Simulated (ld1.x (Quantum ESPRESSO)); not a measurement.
Pseudopotential generation for Kr

- system: krypton (Kr, Z = 36), core [Ar], reference valence 3d10 4s2 4p6, valence charge 18.
- method: RRKJ potential, PBEsol, scalar-relativistic, made with ld1.x (Quantum ESPRESSO) 7.5

## Input file
```
 &input
   title='Kr', zed=36., rel=1, dft='PBESOL', iswitch=3,
   config='[Ar] 3d10 4s2 4p6',
   nld=3, rlderiv=1.40, eminld=-8.0, emaxld=5.0, deld=0.04
 /
 &inputp
   pseudotype=2, tm=.false., lloc=2,
   nlcc=.true., new_core_ps=.true., rcore=0.40,
   file_pseudopw='Kr.UPF', file_wfcaegen='ae.wfc', file_wfcncgen='nc.wfc', file_beta='beta', file_chi='chi'
 /
3
4S  1  0   2.00   0.00  1.05  1.05  0.0
4P  2  1   6.00   0.00  1.30  1.30  0.0
3D  3  2  10.00   0.00  0.55  0.55  0.0
 &test
   configts(1)='3d10 4s2 4p6'
 /
```

Command:
```bash
ld1.x < Kr.in > Kr.out
```

## The program's output
```
     Program LD1 v.7.5
     --------------------------- All-electron run ----------------------------

     Kr
     scalar relativistic calculation

     atomic number is 36.00
     dft =PBESOL   lsd =0 sic =0 latt =0  beta=0.20 tr2=1.0E-14
     Exchange-correlation= PBESOL
                           (   1   4  10   8   0   0   0)
     mesh =1217 r(mesh) = 101.13751 a.u. xmin = -7.00 dx = 0.01250
     1 Ry =  13.60569312 eV, c = 137.03599908

     n l     nl                  e(Ry)          e(Ha)          e(eV)
     1 0     1S 1( 2.00)     -1039.8729      -519.9365    -14148.1917
     2 0     2S 1( 2.00)      -136.9394       -68.4697     -1863.1557
     2 1     2P 1( 6.00)      -121.1070       -60.5535     -1647.7447
     3 0     3S 1( 2.00)       -19.3676        -9.6838      -263.5093
     3 1     3P 1( 6.00)       -14.3283        -7.1641      -194.9463
     3 2     3D 1(10.00)        -5.9826        -2.9913       -81.3979
     4 0     4S 1( 2.00)        -1.6936        -0.8468       -23.0423
     4 1     4P 1( 6.00)        -0.6791        -0.3395        -9.2393

     final scf error:  4.2E-15 reached in  39 iterations

     Etot =   -5576.959629 Ry,   -2788.479815 Ha,  -75878.401276 eV

     Ekin =    5704.037007 Ry,    2852.018504 Ha,   77607.377081 eV
     Encl =  -13455.542630 Ry,   -6727.771315 Ha, -183071.983829 eV
     Eh   =    2363.867829 Ry,    1181.933914 Ha,   32162.060261 eV
     Exc  =    -189.321835 Ry,     -94.660917 Ha,   -2575.854788 eV

     normalization and overlap integrals

     s(1S/1S) =  1.000000  <r> =   0.0415  <r2> =    0.0023  r(max) =   0.0271
     s(2S/2S) =  1.000000  <r> =   0.1836  <r2> =    0.0398  r(max) =   0.1540
     s(2P/2P) =  1.000000  <r> =   0.1602  <r2> =    0.0314  r(max) =   0.1229
     s(3S/3S) =  1.000000  <r> =   0.5308  <r2> =    0.3239  r(max) =   0.4684
     s(3P/3P) =  1.000000  <r> =   0.5409  <r2> =    0.3424  r(max) =   0.4625
     s(3D/3D) =  1.000000  <r> =   0.5560  <r2> =    0.3812  r(max) =   0.4133
     s(4S/4S) =  1.000000  <r> =   1.5715  <r2> =    2.8333  r(max) =   1.3384
     s(4P/4P) =  1.000000  <r> =   1.9433  <r2> =    4.4486  r(max) =   1.5550

     ------------------------ End of All-electron run ------------------------

     --------------------- Generating NC pseudopotential ---------------------

      Generating local pot.: lloc=2, matching radius rcloc =   0.5500

      Computing core charge for nlcc:

       r > 0.40 : true rho core
      Core charge pseudized with two Bessel functions
      Integrated core pseudo-charge :   9.09
     Message from routine compute phi:
     negative determinant

      ld=   1.305987 f2ae  4.469668 faenor  0.149581
           0        1218        1217   101.13750853700996

 %%%%%%%%%%%%%%%%%%%%%%%%%%%%%%%%%%%%%%%%%%%%%%%%%%%%%%%%%%%%%%%%%%%%%%%%%%%%%%
     Error in routine compute_chi (1):
     n is too large
 %%%%%%%%%%%%%%%%%%%%%%%%%%%%%%%%%%%%%%%%%%%%%%%%%%%%%%%%%%%%%%%%%%%%%%%%%%%%%%

     stopping ...
```

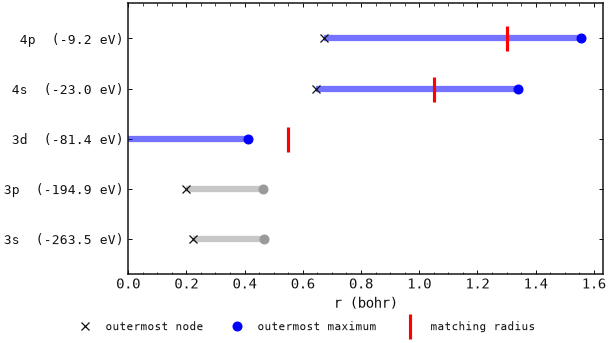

Fig. 1: Outer shells of the all-electron reference atom: each bar runs from the outermost node (or the nucleus) to the outermost maximum of u(r); the tick is the radius chosen for the pseudo-wave. Shells without a tick have no pseudo-wave of their own. Levels, nodes and maxima are from ld1.x, scalar-relativistic.

- Radii against the shells: 3d: 0.55 bohr, outside the maximum; 4s: 1.05 bohr, between node and maximum; 4p: 1.30 bohr, between node and maximum.

## Outcome

- outcome: ended with an error
- hardware: 1 CPU thread, shared host

## What went wrong

The generator stopped with the message “compute_chi: n is too large”. In words: the routine that builds χ = (ε − T − V_loc)φ ran off the radial mesh.

Timing: the calculation behind this lasted 0.16 s of wall time on one thread (processor not recorded).
